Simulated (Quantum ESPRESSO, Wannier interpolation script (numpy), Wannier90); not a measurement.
# 1T MoFI monolayer: anomalous Hall and Nernst conductivities from Wannier functions, part 3 of 3

How large a transverse current does the Berry curvature of 1T MoFI monolayer drive, and how does it follow the filling?

Quantum ESPRESSO and Wannier90; PBE with U = 1 eV on Mo, plane waves, spinors with spin–orbit coupling; Wannier interpolation.

So far. Step 3 (Relaxation): Over 13 geometries the lattice constant goes from 3.628 to 3.668 Å and the thickness between the outer atoms from 2.80 to 2.75 Å; the total force ends at 0.011 eV/Å. Step 4 (SCF on spinors): The run ends ferromagnetic, in the typed pattern.

### Step 11. Berry-phase sums

Level of this step: Wannier interpolation of PBE+U plane-wave DFT on spinors with spin-orbit coupling, PseudoDojo norm-conserving fully relativistic potentials; rigid bands, intrinsic parts; majority spin along the axis (Wannier interpolation script (numpy)).

Now the model is summed over the zone. Several meshes show the convergence; the finer ones use the symmetry of the state to skip equivalent points.

A script takes Wannier90's subspace and gauge as they are, with no iterations of its own, and reads the exact spin matrices. Pairs of states closer than 0.02 eV are damped in the spin and orbital sums (the key broadening serves the optics alone). Meshes are rounded to multiples of the Wannier mesh, and the results are averaged over the point group, which imposes its zeros and equalities. The cell holds 16.0 Å along the normal, vacuum included. Logs give S/cm of that cell; tables and results give the sheet's conductance, and components with a current or field along the normal have no meaning. The axis is that of the majority spin, which the programs print as a positive magnetization.

berry.in

```
seed = w
model = wannier90
reduce_mesh = true
fermi_energy = 1.19465
temperature = 300
threads = 4
electrons = 20
moments = -0.000 -0.000 1.384  -0.000 0.000 0.041  0.000 -0.000 -0.009
meshes = 52 52 1  108 108 1  164 164 1
outer_window = -23.59 19.53
frozen_window = -23.59 3.14
broadening = 0.1
plane = -0.5 -0.5 -0.0  1 0 0  0 1 0
plane_points = 61
node_window = 0.2
node_mesh = 14
filled_bands = 20
```

Started as:

```sh
> python berry.py berry.in
```

The log of the run:

```text
Wannier interpolation of Berry-phase quantities

 bands 94, functions 28, k-points 16 (4 4 1), neighbours 8
 states in the outer window: 85 to 93; frozen: 25 to 27
 subspace: Omega_I = 29.2742 A^2 [...]; least singular value of the projections 1.84e-01; [...]; share on the trial orbitals 0.9228
 total spread 39.8787 A^2
   n      centre (A)                     spread (A^2)
   1    0.0000    0.0000    9.1799     2.3960
   2    0.0000    0.0000    9.2306     2.5958
   3    0.0000    0.0000    8.1510     1.2883
   4    0.0000    0.0000    8.0729     1.7038
   5    0.0000    0.0364    8.1359     1.4599
   6    0.0000    0.0392    8.1268     1.5218
[...]
sums are averaged over 6 operations of the point group (3 with time reversal)
 Fermi level of the model for 20 electrons at 300 K: 1.1462 eV (-48 meV from the typed one)
 model ready after 1 s

 anomalous Hall conductivity at the Fermi level (S/cm)
   mesh            T = 0: yz          zx          xy    |  T: yz          zx          xy       seconds   points summed
   52   52    1          0.0         0.0      -111.1  |         0.0         0.0      -114.6       1.3      2704
  108  108    1          0.0         0.0      -113.3  |         0.0         0.0      -115.0       1.0      2176
  164  164    1          0.0         0.0      -111.4  |         0.0         0.0      -114.8       2.2      4816
 mesh 52 52 1: spin Hall z:xy x:yz y:zx     -57.9      -1.5      -2.1; orbital     222.8     -93.8    -158.5; Nernst   0.000   0.000  -0.445
 mesh 108 108 1: spin Hall z:xy x:yz y:zx     -58.1      -1.5      -2.1; orbital     222.9     -93.8    -158.9; Nernst   0.000   0.000  -0.445
 mesh 164 164 1: spin Hall z:xy x:yz y:zx     -58.0      -1.5      -2.1; orbital     222.9     -93.8    -158.7; Nernst   0.000   0.000  -0.444
 largest part removed by the averaging on the shifted mesh 52 52 1 (noise of model and mesh): ahc 0, shc 0, ohc 0

 at the Fermi level, T = 300 K: states below 20.000, density of states 0.782 /eV a cell
 anomalous Nernst conductivity yz zx xy (A/(m K)):     0.000     0.000    -0.444
 plasma energies xx yy zz (eV):    0.865    0.865    0.000
 spin moment of the model (muB):    0.000    0.000    2.008
 orbital moment about the atoms (muB):   0.0000   0.0000   0.0602
 spin Hall conductivity ((hbar/e) S/cm); rows current, columns field
   x         4.9        0.0        0.0
             0.0       -4.9       -1.5
             0.0        2.1        0.0
   y         0.0       -4.9        1.5
            -4.9        0.0        0.0
            -2.1        0.0        0.0
   z         0.0      -58.0        0.0
            58.0        0.0        0.0
             0.0        0.0        0.0
 orbital (atom-centred) Hall conductivity ((hbar/e) S/cm); rows current, columns field
   x       130.0        0.0        0.0
             0.0     -130.0      -93.8
             0.0      158.7        0.0
   y         0.0     -130.0       93.8
          -130.0        0.0        0.0
          -158.7        0.0        0.0
   z         0.0      222.9        0.0
          -222.9        0.0        0.0
             0.0        0.0        0.0
 Berry curvature dipole D_ab:   0.0000  -0.0008   0.0000   0.0008   0.0000   0.0000   0.0000   0.0000   0.0000

[...]
curvature map on 61 x 61 points: largest |Omega| x y z (A^2)        1.6        1.5       40.5

 touching points of neighbouring bands within 0.2 eV: 0 found (0 s; the search isn't exhaustive)
    k (fractional)              lower band  E-EF (eV)  Chern number

 hybrid Wannier centres of the lowest 20 bands of the model
   normal  place   least direct gap (eV)   Chern number
   b3      0.0          0.010      not separated

 done after 9 s
```

Run time: 10 s. Hardware: 4 threads of Arm Neoverse V1, shared host; peak memory 0.14 GiB.

Counting electrons on the dense mesh moves the Fermi energy by -48 meV from the typed one; the mesh and smearing of the self-consistent run and the miss of the model all enter. All sums of the script use the moved value.

The model follows the run's bands within 1.5 eV of the Fermi energy to 29 meV r.m.s. and 168 meV at worst, inside the 50 and 400 meV that were set as limits.

On the meshes from coarse to fine the Hall conductance at 300 K reads -0.472, -0.474 and -0.473 e²/h. The last step changes it by under 1 %, so at the Fermi energy the sum has settled for this model.

On the meshes from coarse to fine the spin Hall component z:xy at 300 K reads -0.239, -0.239 and -0.239 (hbar/e) e²/h. The last step changes it by under 1 %, so at the Fermi energy the sum has settled for this model.

Table of hybrid Wannier centre by k along the second vector; 7 of 20 lines; values in fraction of the first vector:

```csv
k along the second vector,1,2,3,4,5,6,7
0.0,0,0.007,0.047,0.313,0.318,0.328,0.329
0.2,0,0.004,0.315,0.318,0.327,0.329,0.332
0.4,0.006,0.322,0.324,0.326,0.328,0.335,0.336
0.6,0.00600,0.322,0.324,0.326,0.328,0.336,0.336
0.8,0,0.003,0.315,0.318,0.326,0.328,0.332
1.0,0,0.007,0.047,0.313,0.318,0.328,0.329
```

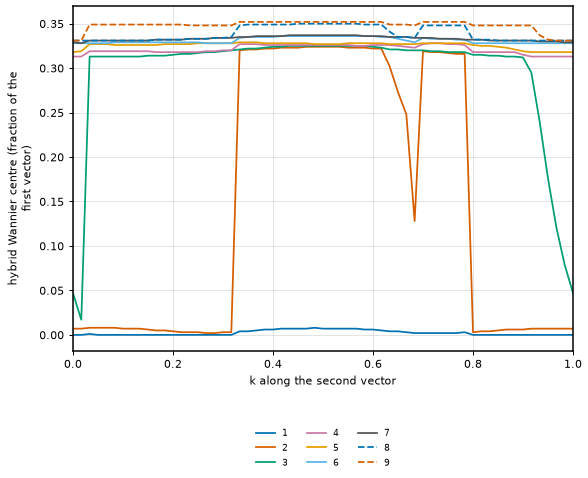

Hybrid Wannier centre against k along the second vector.

The lowest 20 bands of the model come within 9.7 meV of the next, too close against the model's miss for its index to be trusted.

T = 300 K, mesh [164, 164, 1]. Anomalous Hall conductivity, xy against shift of the Fermi energy, zero at the neutral filling:

```csv
shift of the Fermi energy (eV),"anomalous Hall conductivity, xy (e²/h)"
-1.4,0.309
-1.2,0.700
-1.0,0.229
-0.8,0
-0.6,-0.0120
-0.4,-0.028
-0.2,-0.66
0.0,-0.473
0.2,-0.36
0.4,-0.81
0.6,-0.938
0.8,-0.822
1.0,-0.84
1.2,-1.31
1.4,-0.360
```

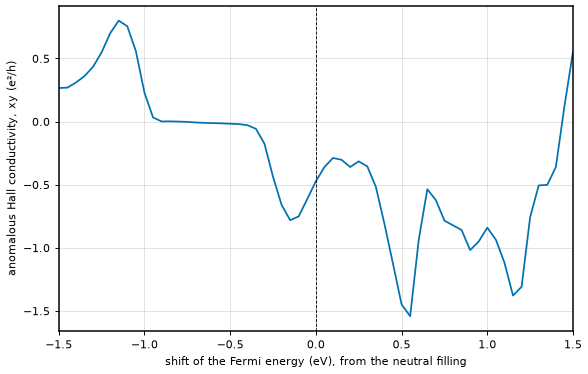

Anomalous Hall conductivity, xy against shift of the Fermi energy.

T = 300 K, mesh [164, 164, 1]. Table of spin Hall conductivity, z:xy by shift of the Fermi energy, zero at the neutral filling:

```csv
shift of the Fermi energy (eV),"spin Hall conductivity, z:xy ((hbar/e) e²/h)"
-1.4,-0.136
-1.2,-0.332
-1.0,-0.11
-0.8,-0.004
-0.6,-0.00600
-0.4,-0.016
-0.2,-0.335
0.0,-0.239
0.2,-0.15
0.4,-0.339
0.6,-0.499
0.8,-0.412
1.0,-0.898
1.2,0.296
1.4,0.344
```

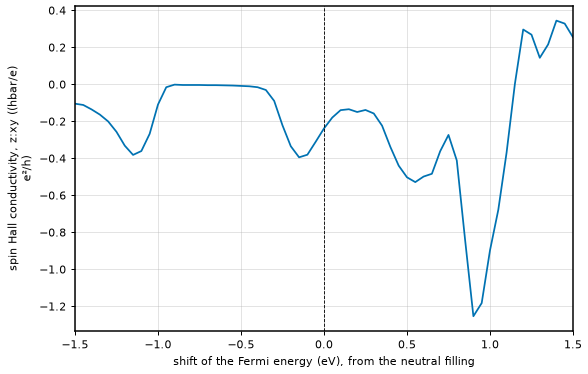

Spin Hall conductivity, z:xy, plotted against shift of the Fermi energy.

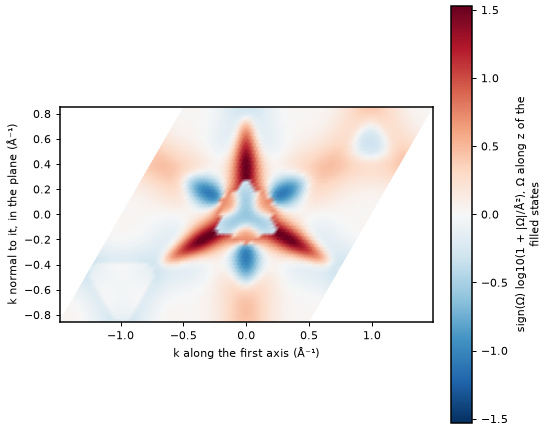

Sign(Ω) log10(1 + |Ω|/Å²), Ω along z of the filled states over k along [1.0, 0.0, 0.0] and k along [0.0, 1.0, 0.0].

### Step 12. Spin Hall conductivity by postw90

postw90 gives one component by its own formula, as a check of size and sign.

w.win

```
(the same file with)
berry = true
berry_task = shc
shc_method = qiao
berry_kmesh = 48 48 1
shc_alpha = 1
shc_beta = 2
shc_gamma = 3
kubo_adpt_smr = false
kubo_smr_fixed_en_width = 0.1
fermi_energy_min = 0.1946
fermi_energy_max = 2.1946
fermi_energy_step = 0.1
```

Started as:

```sh
> OMP_NUM_THREADS=1 mpirun -n 4 postw90.x w > shc.out
```

The log of the run:

```text
[excerpt: banners, tables of k-points and intermediate centres left out]
                                    SYSTEM
                                    ------
                              Lattice Vectors (Ang)
                    a_1     3.667712   0.000000   0.000000
                    a_2    -1.833856   3.176332   0.000000
                    a_3     0.000000   0.000000  15.960000
                   Unit Cell Volume:     185.93197  (Ang^3)
                        Reciprocal-Space Vectors (Ang^-1)
                    b_1     1.713107   0.989063  -0.000000
                    b_2     0.000000   1.978126   0.000000
                    b_3     0.000000  -0.000000   0.393683
 *----------------------------------------------------------------------------*
 |   Site       Fractional Coordinate          Cartesian Coordinate (Ang)     |
 +----------------------------------------------------------------------------+
 | mo   1   0.00000   0.00000   0.51469   |    0.00000   0.00000   8.21441    |
 | f    1   0.33333   0.66667   0.57867   |   -0.00000   2.11755   9.23551    |
 | i    1   0.66667   0.33333   0.40665   |    1.83386   1.05878   6.49008    |
 *----------------------------------------------------------------------------*
 *-------------------------------- POSTW90 -----------------------------------*
 |  Number of Wannier Functions               :                28             |
 |  Number of electrons per state             :                 1             |
 |  Scissor shift applied to conduction bands :             0.000             |
 |  Number of valence bands                   :       not defined             |
 |  Fermi energy     :      21 steps from    0.195 to    2.195 eV             |
 |  Output verbosity (1=low, 5=high)          :                 1             |
[... cut ...]
 | Completeness relation is fully satisfied [Eq. (B1), PRB 56, 12847 (1997)]  |
 +----------------------------------------------------------------------------+
 |                  b_k Vectors (Ang^-1) and Weights (Ang^2)                  |
 |                  ----------------------------------------                  |
 |            No.         b_k(x)      b_k(y)      b_k(z)        w_b           |
 |            ---        --------------------------------     --------        |
 +----------------------------------------------------------------------------+
 |                           b_k Directions (Ang^-1)                          |
 |                           -----------------------                          |
 |            No.           x           y           z                         |
 |            ---        --------------------------------                     |
 +----------------------------------------------------------------------------+
 Reading restart information from file w.chk :
 written on   at 00:03:12 ... done
 Reading overlaps from w.mmn in get_AA_R
 Computed and read Wannier centres different. This can happen for guiding_centres=T
 Reading spin matrices from w.spn in get_SS_R : Created
 Reading spin matrices from w.spn in get_SHC_R : Created
 Reading overlaps from w.mmn in get_SHC_R
 Properties calculated in module  b e r r y
   * Spin Hall Conductivity
     Qiao's SHC (Phys.Rev.B 98.214402)
     Fermi energy scan
 Calculation started
 Interpolation grid: 48 48 1
 Using fixed smearing
       fixed smearing width    0.100 eV
 Output data files related to Spin Hall conductivity:
   * w-shc-fermiscan.dat
 All done: postw90 exiting
```

T = 0 K, mesh [48, 48, 1]. Table of spin Hall conductivity, z:xy by shift of the Fermi energy, zero at the Fermi energy typed for the model:

```csv
shift of the Fermi energy (eV),"spin Hall conductivity, z:xy ((hbar/e) e²/h)"
-1.000,0.015
-0.900,-0.005
-0.800,-0.003
-0.700,-0.003
-0.600,-0.006
-0.500,-0.009
-0.400,-0.014
-0.300,-0.233
-0.200,-0.36
-0.100,-0.261
0.000,-0.142
0.100,-0.1
0.200,-0.099
0.300,-0.158
0.400,-0.341
0.500,-0.343
0.600,-0.351
0.700,-0.151
0.800,-0.562
0.900,-0.601
1.000,-0.312
```

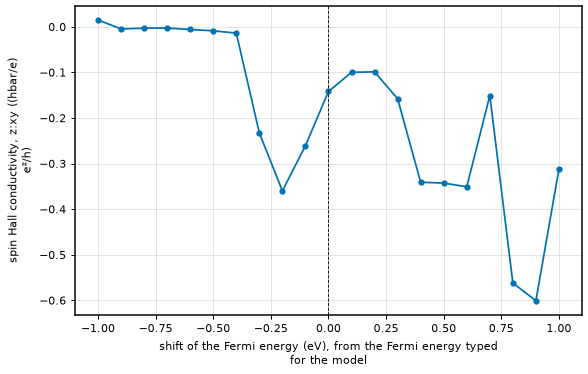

Spin Hall conductivity, z:xy against shift of the Fermi energy.

The scan is centred on the Fermi energy typed for the model. At zero temperature and on this coarse mesh it is a rough check: at zero shift it gives -0.142 against -0.239 from the script's dense sum, whose Fermi energy is moved by -48 meV.

### Step 13. Size in conductance quanta

The log gives -114.8 S/cm for a cell 15.96 Å high. A sheet's conductance is that value times the height: -114.8 S/cm × 15.96×10⁻⁸ cm = -1.832×10⁻⁵ S. One quantum is e²/h = 3.874×10⁻⁵ S, so the sheet carries -0.473 e²/h, whatever the vacuum.

### Step 14. Outcome

| Property | Result |
| --- | --- |
| state | ferromagnetic |
| anomalous Hall conductivity at 300 K, σ_xy | -0.473 e²/h |
| anomalous Nernst conductivity at 300 K | -0.71 nA/K, in doubt |
| spin Hall conductivity z:xy (spin:current,field) at 300 K | -0.239 (hbar/e) e²/h |
| Wannier functions | 28, miss along the path 29 meV r.m.s. near the Fermi energy |

In words: At 300 K the intrinsic Hall conductivity of the sheet is -0.473 e²/h. The spin Hall conductivity z:xy is -0.239 (hbar/e) e²/h. In doubt: the Nernst value (not checked against a second model). A shift of the Fermi energy by ±0.1 eV moves the largest component between -0.751 and -0.288 e²/h, so doping, disorder or another functional can change it much. The curvature on the map reaches about 41 Å². In the results only the spin Hall component with the spin along the moments is given; where spin–orbit splittings are small, it also hangs on the damping of close pairs (0.02 eV here). Only the intrinsic part is computed; wherever there are carriers, scattering adds side-jump and skew parts of either sign. The typed magnetic state was kept; it was not shown to be the lowest, and a real sample may order otherwise.

[Logs and program files are shortened in this print: banners, set-up blocks, solver, clock and traceback lines can be left out without a mark of their own.]

[Logs are printed without paths, hosts, clocks, repeated set-up lines and the standing remarks that a program may print on its own settings, such as how far it seeks lower states.]

[Hosts, paths, dates, database ids (printed as entryN), source tags and the programs' standing remarks are cut or masked in the printed files.]

[Where a cell is said to come from a database of computed structures, the database is the Materials Project.]

[Lattice constants of own cells that a recipe calls measured were typed without a cited source.]

[This study's Quantum ESPRESSO runs used version 7.5.]
